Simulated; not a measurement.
# SrNbB2: from a guess to a relaxed structure, part 2 of 2

The task: take a trial cell of SrNbB2 to zero force and stress.

DFT PBE, scalar-relativistic, plane waves, PAW.

## 4. Spin check on a coarse mesh

The input, input.yaml:

```yaml
crystal:
  lattice:
    - [3.4861939267, 0.0, 0.0]
    - [0.0, 3.4861939267, 0.0]
    - [0.0, 0.0, 6.2494570746]
  atoms:
    - { symbol: Sr, position: [0.5, 0.5, 0.5] }
    - { symbol: Nb, position: [0.5, 0.5, 0.0], spin: 1.0 }
    - { symbol: B, position: [0.0, 0.0, 0.5] }
    - { symbol: B, position: [0.0, 0.0, 0.0] }
basis:
  ecutwfc: 420
kpoints:
  mp_grid: { grid: [6, 6, 4] }
hamiltonian:
  xc: pbe
scf:
  occupations: { method: gaussian, width: 0.1 }
  lower_state_search: "off"
output:
  forces: true
  stress: true
  eigenvalues: true
  populations: true
magnetization:
  spin_polarized: true
```

Launch:

```bash
$ dft run input.yaml --threads 1 --pin off --max-ram 2560MiB --backend cpu --events-out ev --progress --plain --runs-dir out
```

What it wrote, shortened:

```text
[...]
SCF converged after 28 iterations
Magnetization: 0.8677 μB (14.9338 up, 14.0662 down)
Absolute magnetization: 0.9094 μB (∫|ρ↑−ρ↓|, with the PAW one-centre terms)
Spin contamination: 0.0168 ħ² per cell (⟨S²⟩ above its minimum at these occupations)
Per-site moments (μB) at R_I (Å): [(0.05899145475379772, 1.0168584385166326), (0.3248600875116312, 1.0168584385166326), (0.11074516731430838, 1.0168584385166326), (-0.009991973521732618, 1.0168584385166326)]
Free energy (F): -8401.725474 eV
[...]
E sigma→0 (E₀):  -8401.717479 eV
Entropy (-TS):   -0.015989 eV (-3.997 meV/atom)
Fermi energy:    8.966153 eV
[...]
--- Forces (eV/Å), atoms counted from 1 ---
  atom   1  Sr     0.00000000    -0.00000000     0.00000000
  atom   2  Nb    -0.00000000    -0.00000000     0.00000000
  atom   3  B     -0.00000000     0.00000000     0.00000000
  atom   4  B     -0.00000000     0.00000000     0.00000000
[...]
--- Stress (GPa, compression-positive) ---
        0.372077       0.000000       0.000000
        0.000000       0.372077       0.000000
        0.000000       0.000000       0.649914
  P = ⅓ Tr σ = 0.4647 GPa (4.647 kbar)
--- Band table (eV; the first three rows and the last of 60) ---
  k-point 0 ↑: bands = ["-46.1128", "-25.1708", "-22.4806", "-21.9382", "-21.9382", "-7.4523", "-7.1109", "-7.1109", "1.3348", "3.0310", "7.0641", "7.5734", "8.0337", "9.9319", "9.9319", "10.6186", "10.7833", "10.9125", "10.9125"]
[...]
--- Löwdin populations: 4 sites ---
  site symbol       q [e]    m [muB]
     0     Sr      8.2162     0.0263
     1     Nb     12.6461     0.6390
     2      B      4.0806     0.1728
     3      B      3.6719    -0.0243
  spilling = 0.013283 (of n_electrons = 29.000000)
```

Run time: 12 s. Hardware: 1 thread of Arm Neoverse V2, shared host; peak memory 0.37 GiB.

Site by site:

| atom | moment in the atom's sphere (μB) | Löwdin electrons |
| --- | --- | --- |
| Sr1 | 0.06 | 8.22 |
| Nb2 | 0.32 | 12.65 |
| B3 | 0.11 | 4.08 |
| B4 | -0.01 | 3.67 |

The Löwdin counts miss 0.39 of the 29 electrons, which the atomic orbitals do not span, so they are no charges.

The same cell is solved with trial moments on Nb. The largest site moment that stays is 0.32 μB and the cell's total 0.87 μB. The workflow keeps spin only above 0.25 μB on a site, so spin is kept from here on.

## 5. Final relaxation

The end of the coarse run is made exact in the group found at a tolerance of 0.06 Å and reduced to its primitive cell.

The input, input.yaml:

```yaml
crystal:
  lattice:
    - [3.4861939267, 0.0, 0.0]
    - [0.0, 3.4861939267, 0.0]
    - [0.0, 0.0, 6.2494570746]
  atoms:
    - { symbol: Sr, position: [0.5, 0.5, 0.5] }
    - { symbol: Nb, position: [0.5, 0.5, 0.0], spin: 0.36 }
    - { symbol: B, position: [0.0, 0.0, 0.5], spin: 0.12 }
    - { symbol: B, position: [0.0, 0.0, 0.0] }
basis:
  ecutwfc: 420
kpoints:
  mp_grid: { grid: [14, 14, 8] }
hamiltonian:
  xc: pbe
scf:
  occupations: { method: gaussian, width: 0.1 }
output:
  forces: true
  stress: true
  eigenvalues: true
  populations: true
  write_density: true
  write_potential: true
  elf: true
  volumetric_format: npy
magnetization:
  spin_polarized: true
relax:
  adjacent_minimum: "off"
  f_tol: 0.01
  max_steps: 80
  cell: { stress_tol: 0.05 }
```

Launch:

```bash
$ dft run input.yaml --threads 1 --pin off --max-ram 2560MiB --backend cpu --events-out ev --progress --plain --runs-dir out
```

What it wrote, shortened:

```text
Warning: RAYON_NUM_THREADS=1 ignored (pool sized by the plan → 1); use --threads N
[...]
[... 5 set-up lines as earlier in the session ...]
[...]
Crystal: 4 atoms, lattice volume = 75.953 Å³
Basis set: ecut = 420 eV, 1473 PW (Γ), exchange–correlation on 48×48×90 points (8 copies of the dense FFT grid, shifted against one another)
Bands: 19, of which v1, the nominal top of the filled ones, is band 15 counted from 1 (14 counted from 0)
Symmetry: 16 space group operations
Space group: P4/mmm (ITA 123), of the structure as read, at distance tolerance 4.2e-5 Å
[...]
--- Relaxed structure (3 steps of the walk, 3 accepted, 1 SCFs on fresh bases) ---
  F+E_penalty+E_count = -8401.74691954 eV   max|allowed force component| = 8.283e-30 eV/Å   (the final SCF, on the basis selected at the relaxed cell)
  cell:  # Å, volume = 77.4878 Å³
    - [3.493746147592231, -1.5854172158341807e-34, 0.0]
    - [-1.1890629118756356e-34, 3.493746147592231, 0.0]
    - [0.0, 0.0, 6.348199729062514]
  atoms:
    - { symbol: Sr, position: [0.5, 0.5, 0.49999999999999994] }
    - { symbol: Nb, position: [0.5, 0.5, 0.0] }
    - { symbol: B, position: [5.956046235379636e-35, 1.7263902131535177e-36, 0.49999999999999994] }
    - { symbol: B, position: [7.76875595919083e-36, -1.7263902131535177e-36, 0.0] }
--- Löwdin populations: 4 sites ---
  site symbol       q [e]    m [muB]
     0     Sr      8.2215     0.0303
     1     Nb     12.6216     0.8588
     2      B      4.0931    -0.0621
     3      B      3.6855    -0.0417
  spilling = 0.013044 (of n_electrons = 29.000000)
```

Run time: 2.4 min. Hardware: 1 thread of Arm Neoverse V2, shared host; peak memory 0.67 GiB.

The steps of the relaxation:

```csv
step,energy from step 1 (eV/cell),largest force component (eV/Å),pressure (GPa),volume (Å³)
1,0.0000,0.0000,0.72,75.95
2,-0.0029,0.0000,-0.34,78.13
3,-0.0038,0.0000,0.01,77.49
4,-0.0043,0.0000,0.01,77.49
```

Step 1 is the start. Step 4 repeats the geometry before it on a plane-wave basis chosen anew for that cell, so its energy need not be comparable with the rows above.

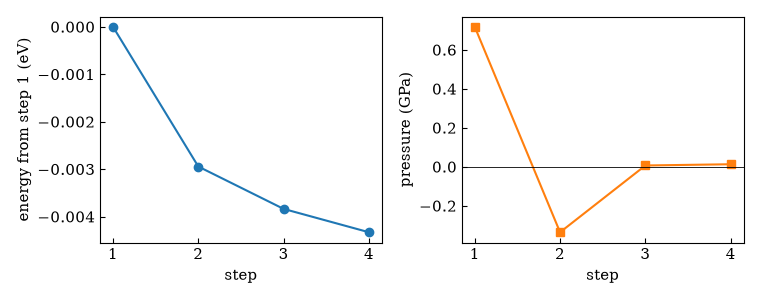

Energy and pressure along the relaxation.

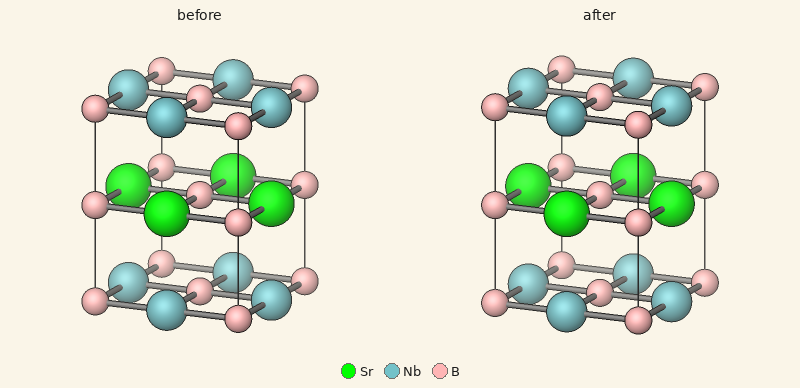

The structure before (left) and after (right) the relaxation, drawn at the same scale.

|  | before | after | change |
| --- | --- | --- | --- |
| a (Å) | 3.486 | 3.494 | +0.2 % |
| b (Å) | 3.486 | 3.494 | +0.2 % |
| c (Å) | 6.249 | 6.348 | +1.6 % |
| volume (Å³/atom) | 18.99 | 19.37 | +2.0 % |
| shortest distance (Å) | 2.465 | 2.470 | +0.2 % |
| space group (0.01 Å) | P4/mmm | P4/mmm | same |

The run keeps the 16 symmetry operations of the start, so it could not have lowered the symmetry.

By site:

```
atom  moment in the atom's sphere (μB)  Löwdin electrons
 Sr1                              0.04              8.22
 Nb2                              0.43             12.62
  B3                             -0.03              4.09
  B4                             -0.02              3.69
```

The Löwdin counts miss 0.38 of the 29 electrons, which the atomic orbitals do not span, so they are no charges.

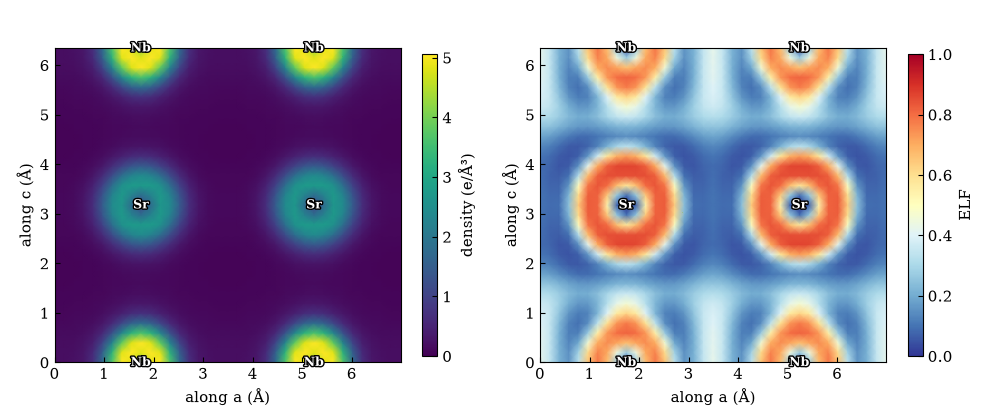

Density (left) and ELF (right) in a lattice plane of the grid's cell (edges 3.49 and 6.35 Å, at 0.500 of the third edge), which holds Sr and Nb. Only atoms in the plane are labelled. Both are smooth fields of the valence electrons: close to the nuclei they are not physical.

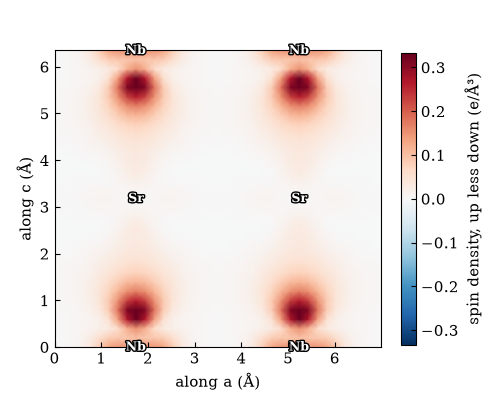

Spin density in a lattice plane of the grid's cell (edges 3.49 and 6.35 Å, at 0.500 of the third edge), which holds Sr and Nb.

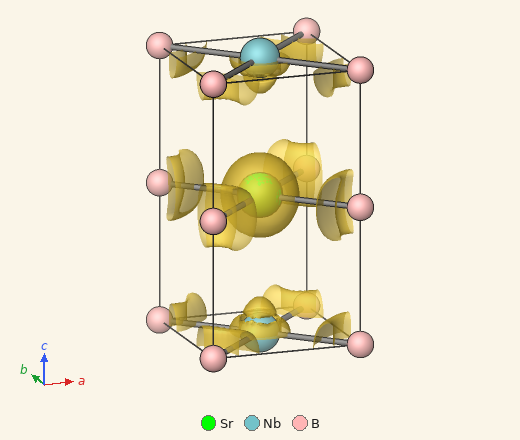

Surface of ELF = 0.76, drawn in one cell.

Maxima of ELF outside the ion cores: 0.86 beside B, off the lines to its neighbours, 0.8 Å from B; 0.82 on the B–Nb line, 0.8 Å from B.

## 6. What came out

What follows sums up all 2 parts. Changes of volume or cell count from the first structure of part 1.

| quantity | value |
| --- | --- |
| symmetry at the end (tolerance 0.05 Å) | space group P4/mmm (No. 123) |
| conventional cell | a = 3.494 Å, b = 3.494 Å, c = 6.348 Å, α = 90.00°, β = 90.00°, γ = 90.00° |
| volume | 19.37 Å³/atom |
| energy over the elements | +1.65 eV/atom |
| gap on the mesh | none (metal) |
| total moment | 0.83 μB/cell |

In words: The symmetry goes from space group Cmmm (No. 65) to space group P4/mmm (No. 123), and the volume per atom grows by 8.0 % from the first guess. With a positive formation energy it can't be a ground state. No finished test with a distortion of lower symmetry is shown, so the end may be a saddle point. Other magnetic orders were not searched.
